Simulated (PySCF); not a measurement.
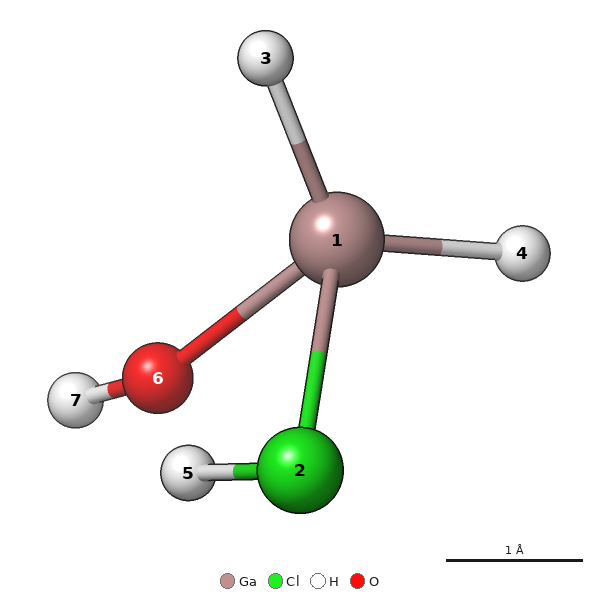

The picture comes from a calculation with PySCF.

Orthographic view with a scale bar. Geometry: start.

Write Cartesian coordinates in Å in the frame of the picture: x to the right, y up, z towards the viewer, origin at the mean of the atomic positions.

```xyz
7
ClGaH4O
Ga   0.54   0.63   0.09
Cl   0.27  -1.08   1.62
H    0.01   1.97   0.64
H    1.91   0.53  -0.61
H   -0.56  -1.10   0.41
O   -0.78  -0.39  -0.71
H   -1.39  -0.56  -1.43
```

Run time: the PBE0-D4/def2-SVP run behind this (7 atoms in its input) needed 23 s of wall time on 4 threads of AMD EPYC 9R45. The host was shared with other jobs.
